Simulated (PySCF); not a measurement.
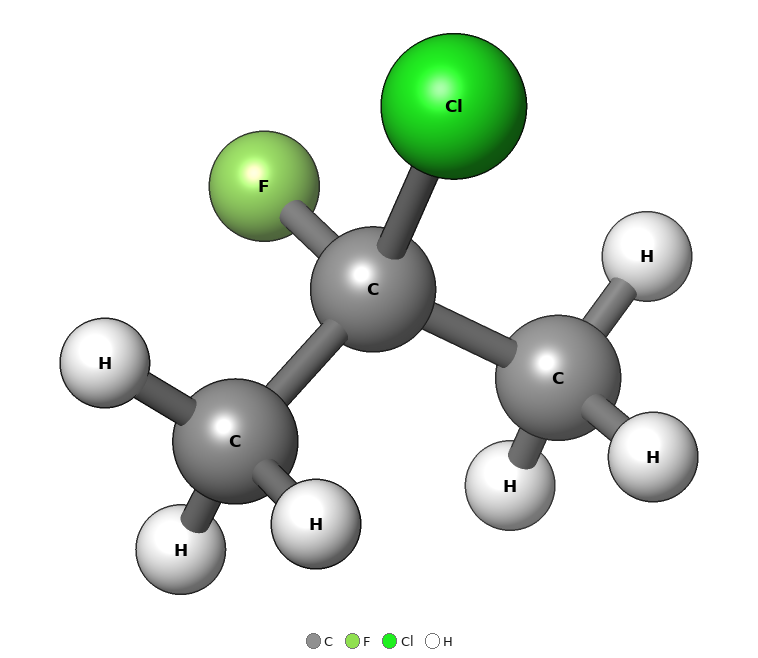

Rendered structure (ball-and-stick style).

The computed structure is the end point of a PBE0-D3(BJ)/def2-SVP optimisation. No frequency run is at hand to confirm it as a minimum.

### What is the molecular formula?

C3H6ClF, 11 atoms: 3 carbon, 6 hydrogen, 1 chlorine and 1 fluorine.

### Which point group does it belong to?

Cs.

The PBE0-D3(BJ)/def2-SVP geometry optimisation behind this (11 atoms in its input) took 26 s of wall time on one thread (processor not recorded).
